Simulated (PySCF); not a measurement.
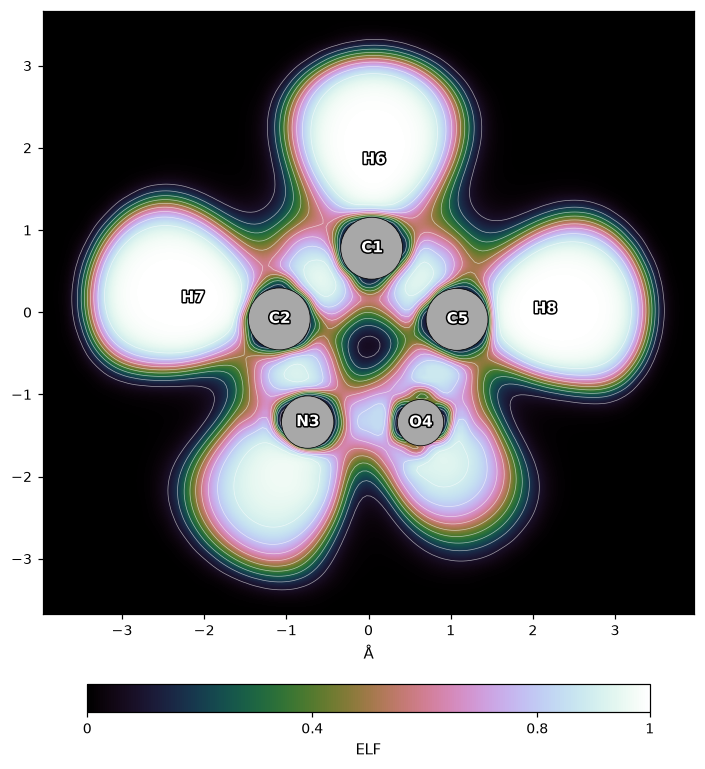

C3H3NO (Isoxazole). Electron localisation function on the molecular plane. Grey discs cover the atomic cores.

Geometry: PBE0-D3(BJ)/def2-TZVP.

Computed with PBE0/aug-cc-pVTZ, SCF density, gas phase (PySCF 2.14.0).

Input file:

```
{"job": {"kind": "uv", "xc": "PBE0", "basis": "aug-cc-pVTZ", "ip": false, "dynamic": true}, "charge": 0, "multiplicity": 1}
C     -0.856326     0.752616     0.375239
C      0.199622    -0.190238     0.350726
N     -0.238181    -1.410490     0.225169
O     -1.606346    -1.308944     0.161613
C     -1.955138    -0.025882     0.251409
H     -0.803820     1.823616     0.468343
H      1.264108    -0.020390     0.421061
H     -3.012593     0.182879     0.213080
```

Command:

```sh
OMP_NUM_THREADS=1 python probes_run.py task.json out
```

What does the map show?

The section cuts through C, N, O and H sites. C–N (1.30 Å): the ELF peaks at about 0.90 between the atoms: a covalent bond. C–O (1.33 Å): the ELF peaks at about 0.90 between the atoms (a shared but strongly polarised pair). C–C (1.35 Å): the ELF peaks at about 0.95 between the atoms; localised, covalent bonding. N–O (1.37 Å): the ELF peaks at about 0.85 between the atoms; localised, covalent bonding. C–H (1.08 Å): the ELF climbs to about 1 towards the hydrogen, as it does in any bond to H: a covalent bond by its length. The ELF also peaks beside N3 and O4, away from the bonds: lone-pair regions.

Time and hardware: the TDDFT PBE0/aug-cc-pVTZ run behind this (8 atoms in its input) needed 38 s (wall time) on one thread of Arm Neoverse V2, with a peak memory of 0.99 GiB. The host was shared with other jobs, which can slow a run.
